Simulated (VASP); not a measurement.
# 2H-WSe2 monolayer and its bilayer, part 2 of 9

Aim: relax 2H-WSe2 monolayer, place its levels against the vacuum, then find how two sheets stack and bind.

VASP 6.6.1, plane waves and PAW; the level of theory is named at each step.

So far: Starting point; Relaxing the monolayer.

### 2. Relaxing the monolayer (continued)

Level of this step: r2SCAN with rVV10, no spin polarisation; plane waves and PAW (W, Se) (VASP).

Parts of OUTCAR (step 2):

```text
ion  position               nearest neighbor table
   1  0.333  0.667  0.500-   2 2.54   3 2.54   2 2.54   3 2.54   2 2.54   3 2.54
   2  0.667  0.333  0.424-   1 2.54   1 2.54   1 2.54
   3  0.667  0.333  0.576-   1 2.54   1 2.54   1 2.54

  LATTYP: Found a hexagonal cell.
 ALAT       =     3.3200000000
 C/A-ratio  =     6.6265060241

 Subroutine GETGRP returns: Found 12 space group operations
 (whereof 12 operations were pure point group operations)

The static configuration has the point symmetry D_3h.

 Found     19 irreducible k-points:

   k-points           NKPTS =     19   k-points in BZ     NKDIM =     19   number of bands    NBANDS=     15

   dimension x,y,z NGX =    16 NGY =   16 NGZ =  108
   dimension x,y,z NGXF=    32 NGYF=   32 NGZF=  216

   ENCUT  =  350.0 eV  25.72 Ry    5.07 a.u.   5.06  5.06 33.56*2*pi/ulx,y,z

   NELECT =      18.0000    total number of electrons

 k-points in reciprocal lattice and weights: Automatic mesh
   0.00000000  0.00000000  0.00000000       0.007
   0.08333333  0.00000000  0.00000000       0.042
   0.16666667  0.00000000  0.00000000       0.042
   0.25000000  0.00000000  0.00000000       0.042
   0.33333333  0.00000000  0.00000000       0.042
   0.41666667  0.00000000  0.00000000       0.042
   0.50000000  0.00000000  0.00000000       0.021
   0.08333333  0.08333333  0.00000000       0.042
   0.16666667  0.08333333  0.00000000       0.083
[...]
0.33333333  0.25000000  0.00000000       0.083
   0.33333333  0.33333333  0.00000000       0.014

 dipolmoment           0.000000      0.000000      0.000000 electrons x Angstroem

 average (electrostatic) potential at core
       1 -53.6959       2 -64.8837       3 -64.8837

 E-fermi :  -2.2112

 k-point     1 :       0.0000    0.0000    0.0000
  band No.  band energies     occupation
    ...
      5      -4.8915      2.00000
      6      -4.6465      2.00000
      7      -3.7093      2.00000
      8      -3.7093      2.00000
      9      -2.6912      2.00000
     10       0.7809      0.00000
     11       0.7809      0.00000
     12       0.9603      0.00000
     13       0.9603      0.00000
     14       2.5093      0.00000
    ...

 k-point     2 :       0.0833    0.0000    0.0000
  band No.  band energies     occupation
    ...
      5      -4.9121      2.00000
      6      -4.7870      2.00000
      7      -3.8916      2.00000
      8      -3.6472      2.00000
      9      -2.7288      2.00000
     10       0.5412      0.00000
     11       0.5685      0.00000
     12       0.8187      0.00000
     13       0.9680      0.00000
     14       2.7839      0.00000
    ...

 k-point     3 :       0.1667    0.0000    0.0000
  band No.  band energies     occupation
    ...
      5      -5.4758      2.00000
      6      -4.4978      2.00000
      7      -4.3198      2.00000
      8      -3.7627      2.00000
      9      -2.9234      2.00000
     10      -0.0447      0.00000
     11       0.4088      0.00000
     12       0.4977      0.00000
     13       1.3885      0.00000
     14       3.2264      0.00000
    ...

  Total        0.0238393      0.0238393     -0.0276417     -0.0000000     -0.0000000      0.0000000
  in kB        0.1846495      0.1846495     -0.2141009     -0.0000000     -0.0000000      0.0000000
  external PRESSURE =       0.0517327 kB  Pullay stress =       0.0000000 kB

  energy-cutoff  :      350.00
  volume of cell :      206.85
      direct lattice vectors                 reciprocal lattice vectors
     3.294971132  0.000000000  0.000000000     0.303492795  0.175221647  0.000000000
    -1.647485566  2.853528706  0.000000000     0.000000000  0.350443294  0.000000000
     0.000000000  0.000000000 22.000000000     0.000000000  0.000000000  0.045454545

 POSITION                                       TOTAL-FORCE (eV/Angst)
 -----------------------------------------------------------------------------------
     -0.00000      1.90235     11.00000         0.000000      0.000000      0.000000
      1.64749      0.95118      9.33588         0.000000      0.000000     -0.010631
      1.64749      0.95118     12.66412        -0.000000     -0.000000      0.010631
 -----------------------------------------------------------------------------------
    total drift:                                0.000001     -0.000000      0.000000

  FREE ENERGIE OF THE ION-ELECTRON SYSTEM (eV)
  ---------------------------------------------------
  free  energy   TOTEN  =       -81.2961763830 eV

  energy  without entropy=      -81.2961763830  energy(sigma->0) =      -81.29617638

 reached required accuracy - stopping structural energy minimisation

 vacuum level on the upper side and lower side of the slab         2.993         2.993

 total charge
# of ion       s       p       d       tot
------------------------------------------
    1        0.514   0.631   4.206   5.351
    2        1.472   2.398   0.069   3.939
    3        1.472   2.398   0.069   3.939
--------------------------------------------------
tot          3.458   5.427   4.344  13.229

[... 3 further parts left out ...]
```

This run has no spin polarisation, although W can carry a moment. The gap is read on the k-mesh alone, so it is an upper bound where the band edges lie off the mesh. The PAW data sets were made with PBE, which is usual practice but a small mismatch for other functionals. The data set W keeps the semicore shell frozen, which is cheaper and a little less accurate. The run keeps the 12 symmetry operations of its start, so it cannot find a distortion of lower symmetry.

The steps of the relaxation:

```csv
step,energy less that of the first step (eV),largest force (eV/Å),pressure (GPa),volume (Å³)
1,0.0000,0.2622,-0.75,210.00
2,-0.0036,0.2797,0.74,204.59
3,-0.0091,0.0106,0.01,206.85
```

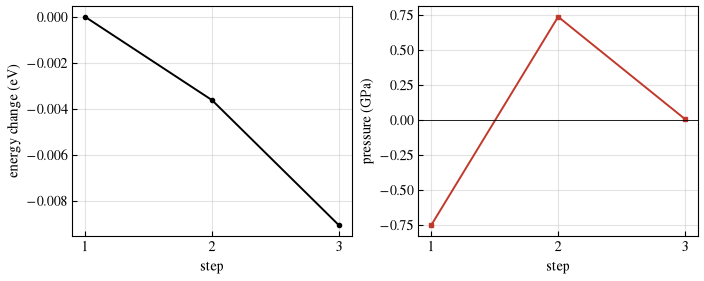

Energy and pressure along the relaxation.

```csv
cell as run,before,after,change
a (Å),3.320,3.295,-0.8 %
b (Å),3.320,3.295,-0.8 %
```

The relaxed structure:

```
W Se
1.0
     3.29497    0.00000    0.00000
    -1.64749    2.85353    0.00000
     0.00000    0.00000   22.00000
W Se
1 2
Direct
  0.33333 0.66667 0.50000
  0.66667 0.33333 0.42436
  0.66667 0.33333 0.57564
```

This step gave:

- electronic cycles: 45
- electrons: 18
- free energy (TOTEN): -81.2962 eV
- Fermi energy: -2.211 eV
- metallic: no
- dipole moment: 0, 0, 0 e·Å
- gap on the k-mesh: 1.708 eV
- least direct gap on the k-mesh: 1.708 eV

The run ended after 3 ionic steps, 0.009 eV below its first step, once forces and stress met EDIFFG = -0.015.

### 3. A second relaxation

The plane waves were chosen for the start cell, so the relaxation is repeated from its end.

INCAR

```
SYSTEM = WSe2
PREC = Normal
ENCUT = 350
EDIFF = 1E-06
NELM = 120
ISMEAR = 0
SIGMA = 0.03
LREAL = .FALSE.
ALGO = Normal
METAGGA = R2SCAN
LUSE_VDW = .TRUE.
IVDW_NL = 2
BPARAM = 11.95
CPARAM = 0.0093
LASPH = .TRUE.
NBANDS = 15
LORBIT = 11
LWAVE = .FALSE.
LCHARG = .FALSE.
KPAR = 4
IBRION = 2
NSW = 30
ISIF = 3
EDIFFG = -0.015
POTIM = 0.4
IDIPOL = 3
LDIPOL = .TRUE.
DIPOL = 0.5 0.5 0.5
LATTICE_CONSTRAINTS = .TRUE. .TRUE. .FALSE.
```

POSCAR

```
WSe2
1.0
    3.2949711325      0.0000000000      0.0000000000
   -1.6474855662      2.8535287055      0.0000000000
    0.0000000000      0.0000000000     22.0000000000
W Se
1 2
Direct
    0.3333333333      0.6666666667      0.5000000000
    0.6666666667      0.3333333333      0.4243580650
    0.6666666667      0.3333333333      0.5756419350
```

KPOINTS

```
Automatic mesh
0
Gamma
12 12 1
0 0 0
```

The projector-augmented-wave data sets are W and Se (PBE family, release 64).

Launch:

```bash
> mpirun -np 4 vasp_std
```

Output:

```text
[banner, memory and clock lines left out]
running    4 mpi-ranks, on    1 nodes
 distrk:  each k-point on    1 cores,    4 groups
 distr:  one band on    1 cores,    1 groups

 POSCAR found type information on POSCAR W Se
 POSCAR found :  2 types and       3 ions
 [... a notice as in an earlier step ...]

 [... a notice as in an earlier step ...]

 LDA part: xc-table for (None), standard interpolation
 POSCAR, INCAR and KPOINTS ok, starting setup
 FFT: planning ... GRIDC
 FFT: planning ... GRID_SOFT
 FFT: planning ... GRID
 WAVECAR not read
 entering main loop
       N       E                     dE             d eps       ncg     rms          rms(c)
Total rVV10 correction in eV:      0.5452599    25.4157834
Total rVV10 correction in eV:      0.5452599    25.4157834
Total rVV10 correction in eV:      0.5452599    25.4157834
Total rVV10 correction in eV:      0.5452599    25.4157834
DAV:   1     0.488552306693E+02    0.48855E+02   -0.49994E+03   570   0.643E+02
DAV:   2    -0.723169345197E+02   -0.12117E+03   -0.11498E+03   908   0.157E+02
DAV:   3    -0.837488129670E+02   -0.11432E+02   -0.11339E+02   808   0.590E+01
DAV:   4    -0.839191666427E+02   -0.17035E+00   -0.17002E+00   696   0.870E+00
DAV:   5    -0.839223847680E+02   -0.32181E-02   -0.32172E-02   773   0.107E+00    0.209E+01
Total rVV10 correction in eV:      0.5451914    25.4163371
Total rVV10 correction in eV:      0.5451914    25.4163371
Total rVV10 correction in eV:      0.5451914    25.4163371
Total rVV10 correction in eV:      0.5451914    25.4163371
DAV:   6    -0.814440036565E+02    0.24784E+01   -0.30246E+00   811   0.125E+01    0.900E+00
Total rVV10 correction in eV:      0.5390526    25.4188430
Total rVV10 correction in eV:      0.5390526    25.4188430
Total rVV10 correction in eV:      0.5390526    25.4188430
Total rVV10 correction in eV:      0.5390526    25.4188430
DAV:   7    -0.813966966496E+02    0.47307E-01   -0.14225E+00   752   0.989E+00    0.620E+00
Total rVV10 correction in eV:      0.5408485    25.4188875
Total rVV10 correction in eV:      0.5408485    25.4188875
Total rVV10 correction in eV:      0.5408485    25.4188875
Total rVV10 correction in eV:      0.5408485    25.4188875
DAV:   8    -0.812835911198E+02    0.11311E+00   -0.22469E-01   766   0.431E+00    0.668E-01
Total rVV10 correction in eV:      0.5430085    25.4184658
Total rVV10 correction in eV:      0.5430085    25.4184658
Total rVV10 correction in eV:      0.5430085    25.4184658
Total rVV10 correction in eV:      0.5430085    25.4184658
DAV:   9    -0.812902358372E+02   -0.66447E-02   -0.29281E-02   717   0.125E+00    0.705E-01
Total rVV10 correction in eV:      0.5451177    25.4183171
Total rVV10 correction in eV:      0.5451177    25.4183171
Total rVV10 correction in eV:      0.5451177    25.4183171
Total rVV10 correction in eV:      0.5451177    25.4183171
DAV:  10    -0.812922070330E+02   -0.19712E-02   -0.54070E-03   745   0.476E-01    0.174E-01
Total rVV10 correction in eV:      0.5455517    25.4181223
Total rVV10 correction in eV:      0.5455517    25.4181223
Total rVV10 correction in eV:      0.5455517    25.4181223
Total rVV10 correction in eV:      0.5455517    25.4181223
DAV:  11    -0.812926390587E+02   -0.43203E-03   -0.31986E-04   738   0.136E-01    0.204E-01
Total rVV10 correction in eV:      0.5469861    25.4175356
Total rVV10 correction in eV:      0.5469861    25.4175356
Total rVV10 correction in eV:      0.5469861    25.4175356
Total rVV10 correction in eV:      0.5469861    25.4175356
DAV:  12    -0.812937462872E+02   -0.11072E-02   -0.80561E-04   682   0.188E-01    0.581E-02
Total rVV10 correction in eV:      0.5469053    25.4174704
Total rVV10 correction in eV:      0.5469053    25.4174704
Total rVV10 correction in eV:      0.5469053    25.4174704
Total rVV10 correction in eV:      0.5469053    25.4174704
DAV:  13    -0.812937161298E+02    0.30157E-04   -0.44317E-05   647   0.515E-02    0.204E-02
Total rVV10 correction in eV:      0.5481466    25.4165492
Total rVV10 correction in eV:      0.5481466    25.4165492
Total rVV10 correction in eV:      0.5481466    25.4165492
Total rVV10 correction in eV:      0.5481466    25.4165492
DAV:  14    -0.812946061407E+02   -0.89001E-03   -0.48148E-04   612   0.125E-01    0.340E-02
Total rVV10 correction in eV:      0.5483616    25.4163775
Total rVV10 correction in eV:      0.5483616    25.4163775
Total rVV10 correction in eV:      0.5483616    25.4163775
Total rVV10 correction in eV:      0.5483616    25.4163775
DAV:  15    -0.812947134385E+02   -0.10730E-03   -0.19566E-05   675   0.280E-02    0.302E-02
Total rVV10 correction in eV:      0.5486403    25.4160080
Total rVV10 correction in eV:      0.5486403    25.4160080
Total rVV10 correction in eV:      0.5486403    25.4160080
Total rVV10 correction in eV:      0.5486403    25.4160080
DAV:  16    -0.812949461578E+02   -0.23272E-03   -0.11672E-04   591   0.643E-02    0.834E-03
Total rVV10 correction in eV:      0.5486630    25.4159388
Total rVV10 correction in eV:      0.5486630    25.4159388
Total rVV10 correction in eV:      0.5486630    25.4159388
Total rVV10 correction in eV:      0.5486630    25.4159388
DAV:  17    -0.812949987668E+02   -0.52609E-04   -0.12372E-05   731   0.187E-02    0.402E-03
Total rVV10 correction in eV:      0.5486880    25.4158299
Total rVV10 correction in eV:      0.5486880    25.4158299
Total rVV10 correction in eV:      0.5486880    25.4158299
Total rVV10 correction in eV:      0.5486880    25.4158299
DAV:  18    -0.812950688410E+02   -0.70074E-04   -0.23134E-05   654   0.263E-02    0.342E-03
Total rVV10 correction in eV:      0.5486855    25.4157926
Total rVV10 correction in eV:      0.5486855    25.4157926
Total rVV10 correction in eV:      0.5486855    25.4157926
Total rVV10 correction in eV:      0.5486855    25.4157926
DAV:  19    -0.812950899722E+02   -0.21131E-04   -0.43138E-06   759   0.855E-03    0.224E-03
Total rVV10 correction in eV:      0.5486828    25.4157822
Total rVV10 correction in eV:      0.5486828    25.4157822
Total rVV10 correction in eV:      0.5486828    25.4157822
Total rVV10 correction in eV:      0.5486828    25.4157822
DAV:  20    -0.812950957654E+02   -0.57932E-05   -0.56394E-07   598   0.561E-03    0.750E-04
Total rVV10 correction in eV:      0.5486821    25.4157826
Total rVV10 correction in eV:      0.5486821    25.4157826
Total rVV10 correction in eV:      0.5486821    25.4157826
Total rVV10 correction in eV:      0.5486821    25.4157826
DAV:  21    -0.812950955158E+02    0.24965E-06   -0.19965E-07   642   0.418E-03
Total rVV10 correction in eV:      0.5486799    25.4157854
Total rVV10 correction in eV:      0.5486799    25.4157854
Total rVV10 correction in eV:      0.5486799    25.4157854
Total rVV10 correction in eV:      0.5486799    25.4157854
Total rVV10 correction in eV:      0.5486819    25.4157830
Total rVV10 correction in eV:      0.5486819    25.4157830
Total rVV10 correction in eV:      0.5486819    25.4157830
Total rVV10 correction in eV:      0.5486819    25.4157830
   1 F= -.81295096E+02 E0= -.81295096E+02  d E =-.812951E+02
 curvature:   0.00 expect dE= 0.000E+00 dE for cont linesearch  0.000E+00
 trial: gam= 0.00000 g(F)=  0.855E-05 g(S)=  0.875E-05 ort = 0.000E+00 (trialstep = 0.100E+01)
 search vector abs. value=  0.173E-04
 reached required accuracy - stopping structural energy minimisation
```

Wall time 62 s (4 MPI ranks of AMD EPYC 9R45, shared host); peak memory 1.1 GiB; 3.9 min of CPU time.

OUTCAR, selected parts (step 3):

```text
  LATTYP: Found a hexagonal cell.
 ALAT       =     3.2949711325
 C/A-ratio  =     6.6768415004

The static configuration has the point symmetry D_3h.

 Found     19 irreducible k-points:

   ENCUT  =  350.0 eV  25.72 Ry    5.07 a.u.   5.03  5.03 33.56*2*pi/ulx,y,z

   NELECT =      18.0000    total number of electrons

 E-fermi :  -2.2108

 k-point     1 :       0.0000    0.0000    0.0000
  band No.  band energies     occupation
    ...
      5      -4.8911      2.00000
      6      -4.6464      2.00000
      7      -3.7092      2.00000
      8      -3.7092      2.00000
      9      -2.6910      2.00000
     10       0.7811      0.00000
     11       0.7811      0.00000
     12       0.9605      0.00000
     13       0.9605      0.00000
     14       2.5225      0.00000
    ...

 k-point     2 :       0.0833   -0.0000    0.0000
  band No.  band energies     occupation
    ...
      5      -4.9120      2.00000
      6      -4.7868      2.00000
      7      -3.8915      2.00000
      8      -3.6471      2.00000
      9      -2.7287      2.00000
     10       0.5413      0.00000
     11       0.5686      0.00000
     12       0.8187      0.00000
     13       0.9680      0.00000
     14       2.8016      0.00000
    ...

  Total        0.0184364      0.0184364     -0.0305061      0.0000000      0.0000000      0.0000000
  in kB        0.1428009      0.1428009     -0.2362874      0.0000000      0.0000000      0.0000000
  external PRESSURE =       0.0164381 kB  Pullay stress =       0.0000000 kB

  energy-cutoff  :      350.00
  volume of cell :      206.85
      direct lattice vectors                 reciprocal lattice vectors
     3.294971133  0.000000000  0.000000000     0.303492795  0.175221647  0.000000000
    -1.647485566  2.853528706  0.000000000     0.000000000  0.350443294  0.000000000
     0.000000000  0.000000000 22.000000000     0.000000000  0.000000000  0.045454545

 POSITION                                       TOTAL-FORCE (eV/Angst)
 -----------------------------------------------------------------------------------
     -0.00000      1.90235     11.00000         0.000000      0.000000      0.000000
      1.64749      0.95118      9.33588        -0.000000      0.000000     -0.010527
      1.64749      0.95118     12.66412        -0.000000     -0.000000      0.010527
 -----------------------------------------------------------------------------------
    total drift:                               -0.000000      0.000000      0.000000

  FREE ENERGIE OF THE ION-ELECTRON SYSTEM (eV)
  ---------------------------------------------------
  free  energy   TOTEN  =       -81.2950955158 eV

  energy  without entropy=      -81.2950955158  energy(sigma->0) =      -81.29509552

 vacuum level on the upper side and lower side of the slab         2.953         2.953

 total charge
# of ion       s       p       d       tot
------------------------------------------
    1        0.514   0.631   4.208   5.353
    2        1.472   2.397   0.069   3.939
    3        1.472   2.397   0.069   3.939
--------------------------------------------------
tot          3.458   5.426   4.346  13.231

[... 5 parts as in an earlier step ...]

[... 7 further parts left out ...]
```

CONTCAR:

```
WSe2
   1.00000000000000
     3.2949711325000002    0.0000000000000000    0.0000000000000000
    -1.6474855662000001    2.8535287055000000    0.0000000000000000
     0.0000000000000000    0.0000000000000000   22.0000000000000000
  W               Se
     1     2
Direct
     0.3333333332999970    0.6666666667000030    0.5000000000000000
     0.6666666667000030    0.3333333332999970    0.4243580649999998
     0.6666666667000030    0.3333333332999970    0.5756419350000002
```

Little changed from the start: no atom moved by 0.005 Å and no cell edge by 0.1 %.

Numbers from this step:

- electronic cycles: 21
- free energy (TOTEN): -81.2951 eV

The start already met the threshold, so nothing moved.

[end of part 2 of 9]

[Lines on the potential files, build, host, timing and source positions are cut from VASP's logs without a mark.]

[Logs are printed without paths, hosts, clocks, repeated set-up lines and the standing remarks that a program may print on its own settings, such as how far it seeks lower states.]

[Hosts, paths, dates, database ids (printed as entryN), source tags and the programs' standing remarks are cut or masked in the printed files.]

[Runs that stopped without an error message from VASP are left out.]

[In band tables of VASP the shares of atoms and orbitals are scaled to a sum of 1 inside the atoms' spheres.]
